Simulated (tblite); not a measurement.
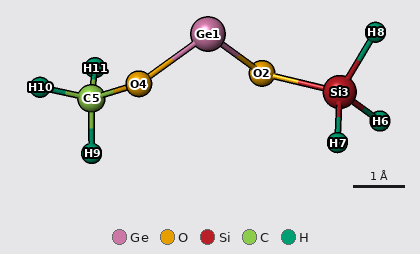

*The input geometry (ball-and-stick view, seen at a tilt; atoms are numbered from 1 in the order of the input). Sticks mark near contacts.*

Bond lengths as drawn: C–H 1.11 to 1.12 Å, C–O 1.38 Å, Ge–O 1.76 to 1.78 Å, H–Si 1.46 to 1.48 Å and O–Si 1.68 Å.

CH6GeO2Si: geometry relaxation

- system: CH6GeO2Si
- method: GFN2-xTB geometry optimisation, gas phase (tblite 0.8.0)

Input:
```
{"job": {"kind": "relax", "xc": "GFN2-xTB", "basis": "xTB"}, "charge": 0, "multiplicity": 1}
Ge     0.085173     0.033946    -1.093725
O      0.905413    -0.834494     0.222921
Si     2.403301    -0.177623     0.621872
O     -1.357930     0.935558    -0.625572
C     -2.405742     0.146593    -0.188585
H      2.994753    -1.031216     1.673355
H      2.295860     1.189605     1.154992
H      3.322539    -0.135707    -0.511908
H     -2.595457     0.290319     0.899658
H     -3.328549     0.489282    -0.715313
H     -2.320151    -0.935206    -0.411137
```

The first line tells a small driver script what to run in tblite; the rest is the geometry in Å.

Machine: 1 CPU thread, shared host.

Command:
```bash
OMP_NUM_THREADS=1 python <driver script> task.json out
```

What the program printed:
```
step      E/eV     max force
  0    -465.26747    2.422
  1    -465.45090    1.680
  2    -465.56260    0.808
  3    -465.59984    0.611
  4    -465.64521    0.739
  5    -465.67100    0.723
  6    -465.70921    0.561
  7    -465.73647    0.507
  8    -465.76138    0.411
  9    -465.78579    0.394
 10    -465.81937    0.495
 11    -465.86439    0.673
 12    -465.90843    0.704
 13    -465.94922    0.664
 14    -466.02131    0.984
 15    -466.09947    0.928
 16    -466.15832    0.662
 17    -466.19422    0.469
 18    -466.21949    0.957
 19    -466.24906    0.617
 20    -466.27510    0.332
 21    -466.28823    0.243
 22    -466.29685    0.218
 23    -466.30203    0.202
 24    -466.30691    0.181
 25    -466.31051    0.159
 26    -466.31353    0.138
 27    -466.31562    0.132
 28    -466.31766    0.122
 29    -466.32015    0.163
 30    -466.32283    0.171
 31    -466.32486    0.116
 32    -466.32595    0.075
 33    -466.32650    0.060
 34    -466.32696    0.087
 35    -466.32748    0.087
 36    -466.32808    0.076
 37    -466.32874    0.083
 38    -466.32943    0.086
 39    -466.33021    0.084
 40    -466.33123    0.098
 41    -466.33259    0.100
 42    -466.33397    0.094
 43    -466.33503    0.092
 44    -466.33585    0.096
 45    -466.33689    0.095
 46    -466.33862    0.129
 47    -466.34135    0.138
 48    -466.34434    0.126
 49    -466.34695    0.137
 50    -466.34924    0.150
 51    -466.35299    0.165
 52    -466.35645    0.159
 53    -466.35985    0.140
 54    -466.36242    0.143
 55    -466.36572    0.148
 56    -466.36805    0.290
 57    -466.37408    0.110
 58    -466.37934    0.150
 59    -466.38211    0.120
 60    -466.38341    0.132
 61    -466.38491    0.143
 62    -466.38547    0.222
 63    -466.38851    0.221
 64    -466.39098    0.149
 65    -466.39407    0.102
 66    -466.39544    0.066
 67    -466.39603    0.071
 68    -466.39635    0.074
 69    -466.39677    0.073
 70    -466.39730    0.068
 71    -466.39796    0.102
 72    -466.39879    0.100
 73    -466.39997    0.095
 74    -466.40123    0.083
 75    -466.40223    0.056
 76    -466.40277    0.059
 77    -466.40307    0.053
 78    -466.40333    0.049
 79    -466.40359    0.047
 80    -466.40379    0.033
 81    -466.40391    0.029
 82    -466.40396    0.022
 83    -466.40401    0.016
 84    -466.40406    0.016
 85    -466.40412    0.023
 86    -466.40423    0.041
 87    -466.40440    0.057
 88    -466.40466    0.063
 89    -466.40494    0.046
 90    -466.40517    0.044
 91    -466.40529    0.035
 92    -466.40538    0.027
 93    -466.40546    0.024
 94    -466.40553    0.020
 95    -466.40558    0.016
 96    -466.40561    0.014
 97    -466.40564    0.014
 98    -466.40566    0.014
 99    -466.40569    0.014
100    -466.40574    0.016
101    -466.40579    0.024
102    -466.40588    0.033
103    -466.40600    0.039
104    -466.40615    0.039
105    -466.40631    0.043
106    -466.40645    0.043
107    -466.40662    0.042
108    -466.40679    0.050
109    -466.40700    0.048
110    -466.40725    0.042
111    -466.40751    0.042
112    -466.40772    0.053
113    -466.40788    0.026
114    -466.40795    0.045
115    -466.40803    0.020
116    -466.40808    0.016
117    -466.40811    0.011
118    -466.40811    0.006
```

Trajectory as extended XYZ (Å, eV, eV/Å), 10 of the 31 frames kept, from step=0 to step=118:
```
11
Properties=species:S:1:pos:R:3:forces:R:3 step=0 energy=-465.26747
Ge    0.0852    0.0339   -1.0937    0.7890  -0.0010  -2.2900
O     0.9054   -0.8345    0.2229    1.5590   0.6510   1.1580
Si    2.4033   -0.1776    0.6219   -0.4540  -0.7220   0.7100
O    -1.3579    0.9356   -0.6256   -0.0850   0.0810   0.5040
C    -2.4057    0.1466   -0.1886   -2.0040   0.1750   0.5730
H     2.9948   -1.0312    1.6734   -0.3880   0.0010  -0.2680
H     2.2959    1.1896    1.1550   -0.1610  -0.0320  -0.0920
H     3.3225   -0.1357   -0.5119   -0.0680  -0.0270  -0.2420
H    -2.5955    0.2903    0.8997    0.2240  -0.2310  -0.4970
H    -3.3285    0.4893   -0.7153    0.3570  -0.1500   0.2540
H    -2.3202   -0.9352   -0.4111    0.2310   0.2530   0.1890
11
Properties=species:S:1:pos:R:3:forces:R:3 step=12 energy=-465.90843
Ge    0.2036    0.0967   -1.4753   -0.3020   0.1560   0.0580
O     1.0737   -0.3836    0.0005   -0.0250  -0.2400   0.0820
Si    2.4957   -0.1258    0.7290    0.0430   0.0480  -0.3030
O    -1.3183    0.5606   -0.6959    0.1750  -0.3800  -0.1400
C    -2.4988    0.0629   -0.1127   -0.1820   0.3060  -0.1390
H     2.7713   -1.2026    1.6773   -0.1210   0.0360   0.0050
H     2.3691    1.2222    1.2735    0.1920   0.0310   0.2180
H     3.3908   -0.1661   -0.4311    0.4660   0.0520   0.1620
H    -2.6038    0.3572    0.9327    0.3700  -0.2050   0.1420
H    -3.2918    0.5748   -0.6391   -0.6550  -0.1020  -0.2360
H    -2.5924   -1.0252   -0.2323    0.0390   0.2980   0.1520
11
Properties=species:S:1:pos:R:3:forces:R:3 step=28 energy=-466.31766
Ge    0.1054    0.1968   -1.6212    0.0060  -0.0520  -0.0560
O     1.3293    0.0285   -0.3081   -0.0280  -0.0210   0.0030
Si    2.5869   -0.0721    0.7121    0.0660   0.0710  -0.0200
O    -1.4908    0.0558   -0.9418    0.0330   0.0000  -0.0520
C    -2.6152    0.0084   -0.0934    0.1120   0.0370  -0.0310
H     2.4163   -1.2544    1.5657   -0.0150   0.0670  -0.0810
H     2.6009    1.1722    1.4889   -0.0090  -0.0510   0.0180
H     3.7911   -0.1618   -0.1295   -0.0480  -0.0460   0.1010
H    -2.3645    0.4113    0.8879   -0.0390   0.0000   0.0570
H    -3.4034    0.6094   -0.5505   -0.0920  -0.0150   0.0780
H    -2.9567   -1.0229    0.0165    0.0160   0.0110  -0.0170
11
Properties=species:S:1:pos:R:3:forces:R:3 step=40 energy=-466.33123
Ge    0.0993    0.1255   -1.6682    0.0500   0.0190  -0.0050
O     1.3394    0.0589   -0.3516   -0.0520  -0.0030  -0.0220
Si    2.5618   -0.0531    0.7093    0.0440   0.0190   0.0060
O    -1.4977    0.0856   -0.9749   -0.0360   0.0340   0.0080
C    -2.5901    0.0164   -0.0875    0.0010  -0.0160   0.0760
H     2.3518   -1.2489    1.5293   -0.0380   0.0260  -0.0020
H     2.5846    1.1742    1.5124   -0.0550  -0.0440  -0.0230
H     3.7987   -0.1749   -0.0707   -0.0070  -0.0040   0.0080
H    -2.3256    0.4028    0.8991    0.0660  -0.0150  -0.0120
H    -3.4200    0.6102   -0.4840    0.0660  -0.0620  -0.0380
H    -2.9030   -1.0258    0.0134   -0.0390   0.0450   0.0040
11
Properties=species:S:1:pos:R:3:forces:R:3 step=52 energy=-466.35645
Ge    0.1086    0.0981   -1.8262    0.0580   0.0400  -0.0100
O     1.3531    0.1354   -0.5360    0.0350  -0.0390  -0.0040
Si    2.4041   -0.0396    0.6888   -0.0660   0.0190  -0.0910
O    -1.4353    0.0471   -1.0338   -0.1510   0.0410   0.0290
C    -2.4154    0.0048   -0.0221   -0.0300  -0.0760   0.0680
H     1.9850   -1.2117    1.4614    0.0800  -0.0360  -0.0100
H     2.3168    1.1637    1.5148    0.0250   0.0590   0.0090
H     3.7256   -0.1848    0.0613   -0.0780  -0.0300   0.1030
H    -2.0197    0.3568    0.9364    0.0070   0.0010  -0.1250
H    -3.2669    0.6297   -0.3178    0.1280  -0.0590   0.0320
H    -2.7566   -1.0285    0.0998   -0.0090   0.0800   0.0000
11
Properties=species:S:1:pos:R:3:forces:R:3 step=68 energy=-466.39635
Ge    0.0866    0.1527   -2.1008    0.0050  -0.0030  -0.0090
O     1.3542    0.1205   -0.8448   -0.0230   0.0100  -0.0140
Si    1.9675   -0.0223    0.6498   -0.0180   0.0190  -0.0190
O    -1.4105    0.0440   -1.1888   -0.0240   0.0000  -0.0190
C    -1.9822   -0.0221    0.0954   -0.0090   0.0030  -0.0050
H     1.3313   -1.1789    1.2866    0.0180   0.0060   0.0710
H     1.6726    1.2240    1.3650    0.0040  -0.0350   0.0260
H     3.4051   -0.2244    0.4738    0.0070   0.0000  -0.0170
H    -1.2541    0.2406    0.8668    0.0280   0.0030  -0.0070
H    -2.8256    0.6719    0.1399    0.0140   0.0040   0.0100
H    -2.3456   -1.0349    0.2835   -0.0010  -0.0070  -0.0170
11
Properties=species:S:1:pos:R:3:forces:R:3 step=80 energy=-466.40379
Ge    0.0696    0.1637   -2.1065   -0.0170  -0.0110   0.0160
O     1.2789    0.0716   -0.7992    0.0040   0.0090   0.0190
Si    1.9663   -0.0307    0.6668   -0.0110   0.0250   0.0100
O    -1.4611    0.0764   -1.2344    0.0110  -0.0080  -0.0090
C    -1.9761   -0.0168    0.0725    0.0060   0.0050  -0.0320
H     1.3943   -1.1740    1.3840   -0.0070  -0.0090  -0.0040
H     1.6839    1.2175    1.3838    0.0040  -0.0090  -0.0080
H     3.3979   -0.2091    0.4249    0.0020   0.0000  -0.0150
H    -1.2083    0.2255    0.8118   -0.0020  -0.0080   0.0160
H    -2.8122    0.6804    0.1708    0.0170  -0.0030   0.0100
H    -2.3342   -1.0333    0.2522   -0.0080   0.0090  -0.0020
11
Properties=species:S:1:pos:R:3:forces:R:3 step=92 energy=-466.40538
Ge    0.0695    0.1403   -2.1085   -0.0110   0.0050   0.0060
O     1.2607    0.1138   -0.7838    0.0010  -0.0020  -0.0040
Si    1.9588   -0.0160    0.6746   -0.0100  -0.0170  -0.0090
O    -1.4664    0.0450   -1.2454   -0.0010   0.0050  -0.0170
C    -1.9663   -0.0246    0.0678    0.0120  -0.0050  -0.0040
H     1.3828   -1.1696    1.3739    0.0040   0.0050   0.0040
H     1.6904    1.2221    1.4105    0.0020   0.0070   0.0000
H     3.3843   -0.2076    0.4085    0.0110   0.0070   0.0080
H    -1.1771    0.1826    0.7960   -0.0130  -0.0190   0.0130
H    -2.7681    0.7083    0.1831    0.0040   0.0190  -0.0080
H    -2.3693   -1.0234    0.2497    0.0010  -0.0060   0.0110
11
Properties=species:S:1:pos:R:3:forces:R:3 step=108 energy=-466.40679
Ge    0.0678    0.1346   -2.0981    0.0080   0.0030   0.0080
O     1.2557    0.1073   -0.7689    0.0170  -0.0220  -0.0030
Si    1.9836   -0.0088    0.6761   -0.0340   0.0360   0.0050
O    -1.4703    0.0388   -1.2433    0.0010  -0.0090   0.0090
C    -1.9897   -0.0330    0.0626   -0.0280   0.0140  -0.0080
H     1.4352   -1.1633    1.3946   -0.0100   0.0010   0.0000
H     1.7149    1.2368    1.4011    0.0000  -0.0150   0.0050
H     3.4084   -0.1841    0.3997    0.0250  -0.0010  -0.0170
H    -1.1978    0.0928    0.8079   -0.0370  -0.0060  -0.0240
H    -2.7386    0.7542    0.1871    0.0370  -0.0110   0.0220
H    -2.4699   -1.0042    0.2078    0.0200   0.0100   0.0030
11
Properties=species:S:1:pos:R:3:forces:R:3 step=118 energy=-466.40811
Ge    0.0689    0.1276   -2.1013    0.0020  -0.0020   0.0010
O     1.2655    0.0783   -0.7808   -0.0030   0.0010  -0.0010
Si    1.9772    0.0052    0.6747   -0.0020  -0.0040   0.0020
O    -1.4670    0.0411   -1.2410    0.0020   0.0030   0.0020
C    -1.9849   -0.0429    0.0644   -0.0010   0.0020   0.0020
H     1.4356   -1.1444    1.4072    0.0030   0.0000  -0.0020
H     1.6835    1.2541    1.3829   -0.0020   0.0000   0.0000
H     3.4071   -0.1522    0.4081    0.0020   0.0020   0.0000
H    -1.1823   -0.0237    0.8072   -0.0030   0.0010  -0.0050
H    -2.6565    0.8015    0.2377    0.0050  -0.0020  -0.0010
H    -2.5478   -0.9735    0.1675   -0.0010  -0.0010   0.0040
```

Summary:

- outcome: converged
- total energy: −466.4081 eV
- wall time: 2.7 s
- peak memory: 0.18 GiB

Hardware: one thread of Intel Xeon Platinum 8488C. The machine was shared with other jobs.
